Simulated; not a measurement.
# ClGeH$_{3}$O: what the fields show

```json
{"atom": "O", "x (Å)": "-0.5688", "y (Å)": "-1.2875", "z (Å)": "0.0234"}
{"atom": "Ge", "x (Å)": "0.4079", "y (Å)": "0.2272", "z (Å)": "0.1229"}
{"atom": "Cl", "x (Å)": "-1.0325", "y (Å)": "1.9202", "z (Å)": "0.1149"}
{"atom": "H", "x (Å)": "-1.2283", "y (Å)": "-1.4254", "z (Å)": "-0.6838"}
{"atom": "H", "x (Å)": "1.3800", "y (Å)": "0.3736", "z (Å)": "-1.1063"}
{"atom": "H", "x (Å)": "1.1178", "y (Å)": "0.0685", "z (Å)": "1.5268"}
```

Geometry: displaced from a GFN2-xTB structure; not at a stationary point (largest force 1.1 eV/Å).

Theory: RKS PBE0-D4/def2-TZVPP.

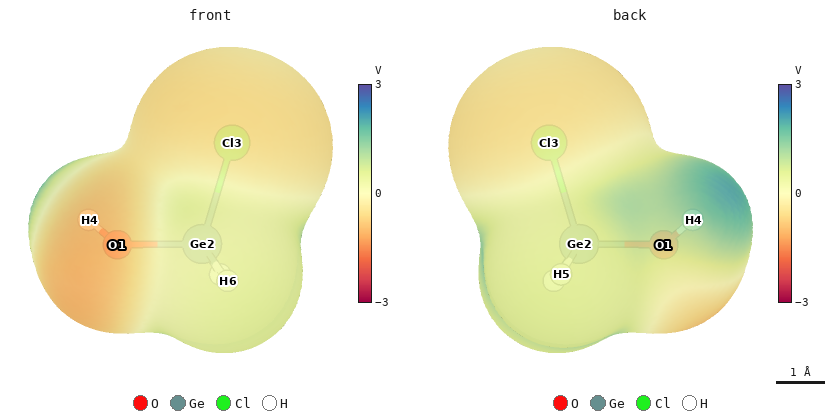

Figure 1. The electrostatic potential painted on the density surface at 0.001 e/bohr³, seen from the front and from behind; the colour scale runs from red (negative) to blue (positive).

Where is the surface potential most negative and most positive?

Answer. The most negative region (about −1.1 V) lies over O1, the most positive (about +2.0 V) over H4. O1 is a likely acceptor of a hydrogen bond.

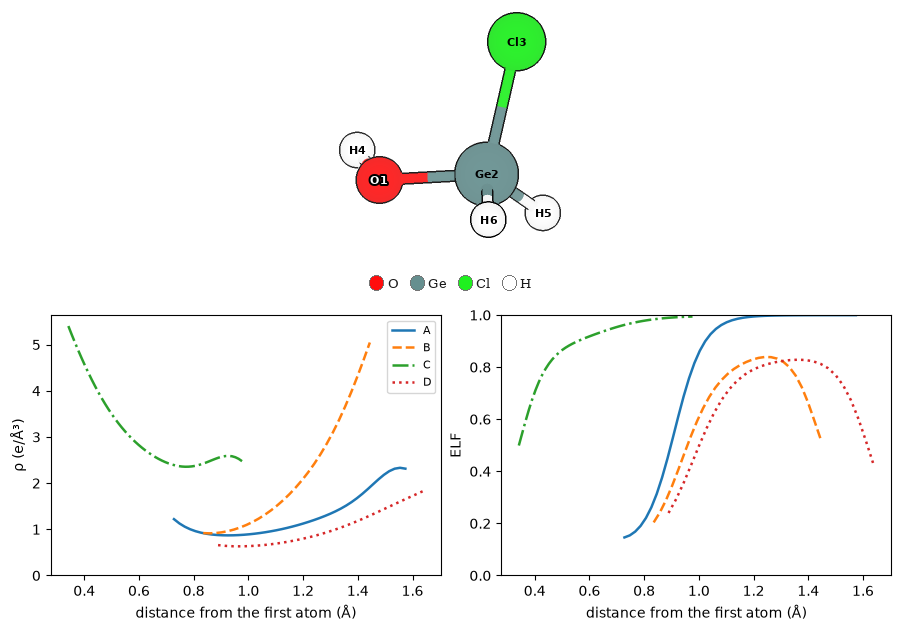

Figure 2. Total electron density and ELF along straight lines between neighbouring atoms. The curves leave out the atomic cores. The structure is drawn too.

Which curve belongs to which contact (Ge–Cl, Ge–H, Ge–O and O–H)? The first atom named is at distance zero.

Answer. Curve A: Ge–H (1.57 Å): ρ at the midpoint is about 1 e/Å³; the ELF climbs to about 1 towards the hydrogen. Curve B: Ge–O (1.81 Å): ρ at the midpoint is about 0.93 e/Å³; the ELF peaks at about 0.85 in the valence shell of O, 0.6 Å from its nucleus, and is about 0.35 at the midpoint. Curve C: O–H (0.98 Å): ρ at the midpoint is about 3.6 e/Å³; the ELF climbs to about 1 towards the hydrogen (a covalent bond by its length). Curve D: Ge–Cl (2.22 Å): ρ at the midpoint is about 0.7 e/Å³; the ELF peaks at about 0.85 in the valence shell of Cl, 0.9 Å from its nucleus, and is about 0.70 at the midpoint.

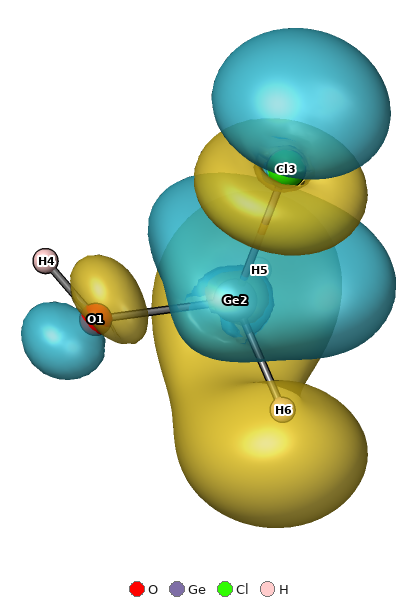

Figure 3. The LUMO at ±0.08 Å⁻³ᐟ² (yellow and cyan are the two phases), seen at a tilt.

Where does this orbital lie, and at what energy?

Answer. By Hirshfeld shares it lies mainly on Ge2 (about 45 %), Cl3 (about 30 %), H5 (about 10 %) and H6 (about 10 %). Its energy is −0.64 eV.

The PBE0-D4/def2-TZVPP run behind this (6 atoms in its input) needed 1.5 s of wall time on 8 threads of Arm Neoverse N1. Command: `dft run in.yaml --threads 8 --pin off --events-out ev --progress --plain --max-ram 10444MiB`. The host was shared, and the program was a development build.
